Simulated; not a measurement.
## Electronic structure of ClH₆PSi₂ in real space

```xyz
10

Si   -1.6481   -0.0520    0.0859
P    -0.0174    1.2014   -0.7014
Si    1.5832    0.1210    0.3476
Cl    1.9170   -1.6889   -0.5434
H    -1.3843   -1.4825   -0.1916
H    -1.7690    0.1748    1.5461
H    -2.9098    0.3475   -0.5824
H     0.1253    0.5817   -1.9629
H     2.8422    0.8945    0.2236
H     1.2607   -0.0975    1.7785
```

Not at a stationary point (largest force 1.2 eV/Å).

These are results of SCF r2SCAN, Gaussian basis, not measurements.

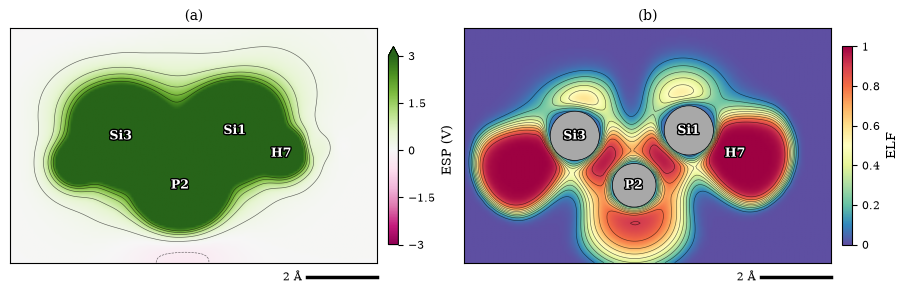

Figure 1. (a) molecular electrostatic potential; (b) ELF on the plane of atoms Si1, P2 and Si3. Grey discs cover the atomic cores in the ELF map.

> What does the map show?

Atoms in the plane: Si, P and H.
Si–P (2.20 Å): the ELF peaks at about 0.95 between the atoms: a covalent bond.
Si–H (1.48 Å): the ELF climbs to about 1 towards the hydrogen, as it does in any bond to H.
The ELF also peaks beside P2, away from the bonds: lone-pair regions.
In this plane, outside the dense part of the molecule, the potential is most negative (−0.4 V) near P2.

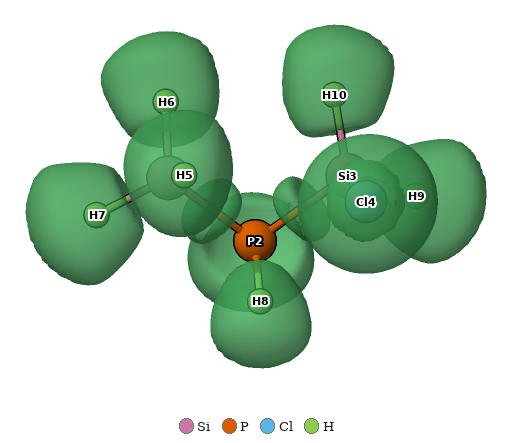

Figure 2. Isosurface of the ELF at 0.8 (green), seen across its widest extent. Core shells and regions of very low density are left out.

> Identify the bonds, lone pairs and shells in this picture.

The surface consists of six regions around hydrogen nuclei, one region on Cl in which the atom's valence shell and bonds are merged and one region on P in which the atom's valence shell and bonds are merged.


Si–Cl (2.04 Å): the ELF peaks at about 0.90 between the atoms (a polar covalent bond).

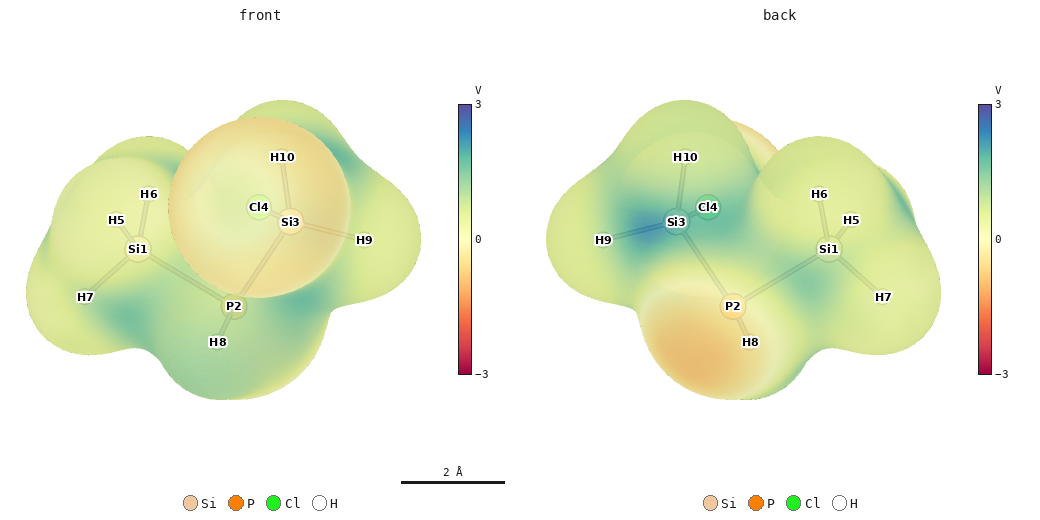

Figure 3. The molecular electrostatic potential painted on the density surface at 0.004 e/bohr³, seen from the front and from behind; red is negative and blue positive.

> Describe the electrostatic potential map.

The most negative region (about −0.9 V) lies over P2, the most positive (about +2.1 V) over Si3. Cl4 shows a σ-hole: about +0.2 V at the tip opposite its bond, against about −0.3 V on its flanks.

Timing: the run behind this (10 atoms in its input) took 6 s of wall time on one thread of Arm Neoverse V2. The host was shared, and the program was a development build.
